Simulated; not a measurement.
BH₄F: several calculations on one system

## 1. Relaxation

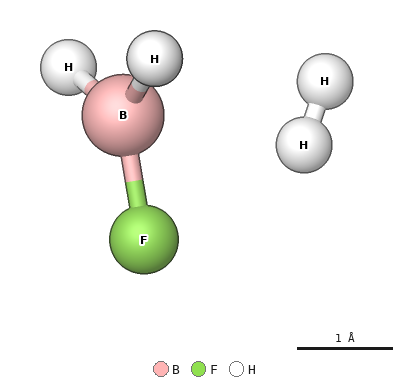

Starting structure of BH4F. The picture is a ball-and-stick view, seen at a tilt.

The run was meant to prepare an end point of a later path (reaction) calculation, from a guessed geometry; whether the relaxed structure still is that end point isn't judged here.

Level of theory: RKS PBE0-D4/def2-SVPD.

Input
```yaml
crystal:
  periodic: [false, false, false]
  atoms:
    - { symbol: B, position_ang: [-0.002901, 0.250429, 0.066085] }
    - { symbol: F, position_ang: [-0.007998, 0.557778, 1.355654] }
    - { symbol: H, position_ang: [1.060405, 0.184906, -0.493339] }
    - { symbol: H, position_ang: [-1.06323, 0.113809, -0.485891] }
    - { symbol: H, position_ang: [0.068205, -2.06619, 0.652718] }
    - { symbol: H, position_ang: [0.056918, -1.566632, 1.168974] }
basis:
  gaussian: { orbitals: def2-SVPD }
hamiltonian:
  xc: pbe0
  dispersion: d4
relax:
  f_tol: 0.03
  max_steps: 50
```

Command:
```bash
dft run input.yaml --threads 1 --pin off --max-ram 2048MiB --backend cpu --events-out ev --progress --plain --runs-dir out
```

### Predict the outcome.

After 8 accepted moves (9 points after the start) the energy has fallen by 0.128 eV. Largest force component: 1.2 eV/Å at the start, 0.0087 eV/Å at the end. The line search rejected the trial step at point 8 of the run, counted from 0. H6 moves most after the best rigid fit: 0.48 Å. Largest moves by element: H 0.48 Å, F 0.39 Å, B 0.17 Å. Among the contacts that change: H5–H6 0.718 → 0.760 Å.

Step by step:

```
step  E − E(0), eV  largest force component, eV/Å      note
   0        0.0000                         1.2482          
   1       -0.0722                         0.9212          
   2       -0.1197                         0.0797          
   3       -0.1229                         0.0412          
   4       -0.1252                         0.0326          
   5       -0.1272                         0.0636          
   6       -0.1275                         0.0425          
   7       -0.1275                         0.0576          
   8       -0.1274                         0.0740  rejected
   9       -0.1276                         0.0087
```

The structure at the end:

```xyz
6

B    -0.0087    0.4216    0.0361
F    -0.0210    0.9312    1.2589
H     1.0632    0.2503   -0.4882
H    -1.0708    0.1836   -0.4818
H     0.0753   -2.2943    0.6153
H     0.0735   -2.0182    1.3239
```

After the run, drawn alike:

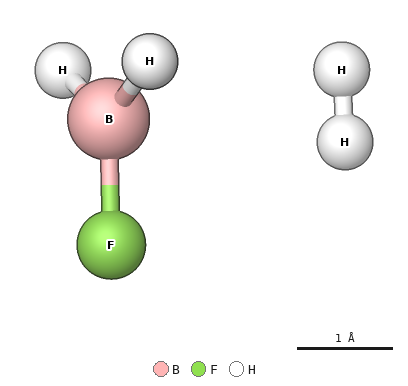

## 2. Relaxation

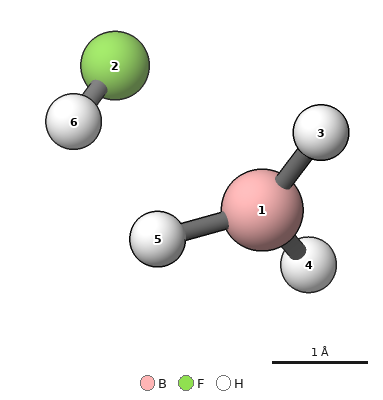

Starting structure of BH$_{4}$F. A ball-and-stick model, seen from a free direction.

The run was meant to prepare an end point of a later path (reaction) calculation, from a guessed geometry; whether the relaxed structure still is that end point isn't judged here.

Computed with an electronic-structure code, RKS PBE0-D4/def2-SVPD.

Input file:
```yaml
crystal:
  periodic: [false, false, false]
  atoms:
    - { symbol: B, position_ang: [0.019532, -0.37875, -0.400493] }
    - { symbol: F, position_ang: [0.010106, -0.031069, 2.091573] }
    - { symbol: H, position_ang: [1.055717, 0.160939, -0.678996] }
    - { symbol: H, position_ang: [-1.03982, 0.127722, -0.65278] }
    - { symbol: H, position_ang: [0.043177, -1.484445, 0.065121] }
    - { symbol: H, position_ang: [0.022688, -0.920295, 1.839776] }
basis:
  gaussian: { orbitals: def2-SVPD }
hamiltonian:
  xc: pbe0
  dispersion: d4
relax:
  f_tol: 0.03
  max_steps: 50
output:
  orbitals: {}
```

Launched with:
```bash
dft run input.yaml --threads 1 --pin off --max-ram 2048MiB --backend cpu --events-out ev --progress --plain --runs-dir out
```

### Predict the outcome.

The largest move after the best rigid fit is that of F2, 0.39 Å. Largest moves by element: F 0.39 Å, H 0.23 Å, B 0.10 Å. Some distances before and after: B1–F2 2.516 → 2.030 Å, B1–H5 1.200 → 1.211 Å. After 6 geometry steps the energy has fallen by 0.086 eV. Largest force component: 0.3 eV/Å at the start, 0.0053 eV/Å at the end.

The structure at the end:

```xyz
6

B     0.0173   -0.3887   -0.2976
F     0.0144   -0.0155    1.6974
H     1.0491    0.1846   -0.5344
H    -1.0357    0.1468   -0.5298
H     0.0394   -1.5888   -0.1366
H     0.0269   -0.8644    2.0652
```

After the run, drawn alike:

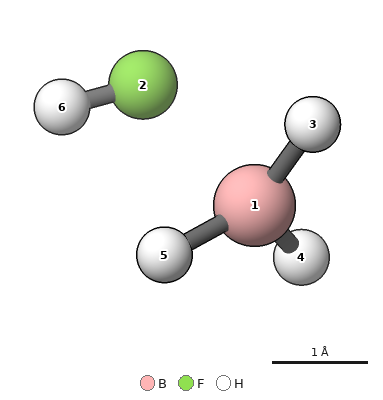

## 3. Path

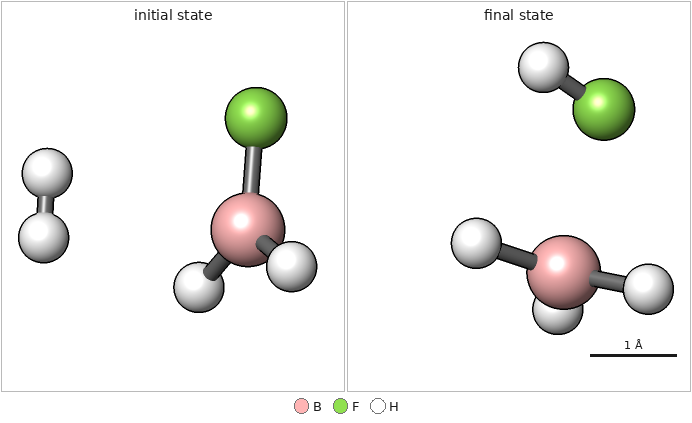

The two relaxed end points of a path for BH4F, made up at the start of BH$_{2}$F and H2. Style: ball-and-stick. Shown at a tilt.

Level of theory: RKS PBE0-D4/def2-SVPD.

Settings: 7 movable images; climbing image; force threshold 0.03 eV/Å; iteration limit 60.

Start:
```xyz
6

B    -0.0087    0.4226    0.0384
F    -0.0209    0.9288    1.2625
H     1.0631    0.2526   -0.4865
H    -1.0709    0.1859   -0.4801
H     0.0753   -2.2950    0.6103
H     0.0736   -2.0208    1.3195
```

End:
```xyz
6

B     0.0146   -0.3625   -0.2958
F     0.0135   -0.0673    1.7122
H     1.0379    0.2335   -0.5130
H    -1.0462    0.1676   -0.5040
H     0.0532   -1.5675   -0.1819
H     0.0384   -0.9297    2.0466
```

Q: What barrier does the band find between them, and by what path?

A: The energy climbs by 139.5 kJ/mol to image 5 and then falls by 39.8 kJ/mol, so the end point sits at +99.7 kJ/mol. Breaking: B1–F2 (1.32 → 1.65 at the top → 2.03 Å), H5–H6 (0.76 → 1.08 at the top → 2.32 Å). Forming: B1–H5 (2.78 → 1.31 at the top → 1.21 Å), F2–H6 (2.95 → 1.14 at the top → 0.93 Å). The band is converged. At the top, the vibrational analysis gives one imaginary mode (1112i cm⁻¹), as a transition state must have.

Energies of the converged images:

```tsv
image	path (Å)	E (kJ/mol)
0	0.00	0.0
1	0.39	0.9
2	0.77	5.8
3	1.16	22.7
4	1.55	77.7
5	1.94	139.5
6	2.29	115.7
7	2.64	102.9
8	2.99	99.7
```

The geometry at the top of the path:

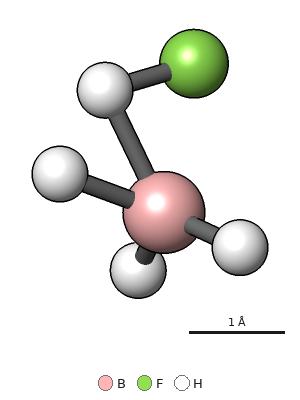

Limits of the set-up: the start holds two separate molecules, 2.8 Å apart at their closest, whose relative position is a soft coordinate.

Wall time of the runs: PBE0-D4/def2-SVPD relaxation (2 runs, 6 atoms), 12 to 16 s each; PBE0-D4/def2-SVPD vibrational analysis, 32 s; PBE0-D4/def2-SVPD path search (6 atoms), 1.9 min. They ran on one thread of Arm Neoverse V1. Each time covers all that its run computed. The hosts were shared, so the times are rough. The program was a development build.
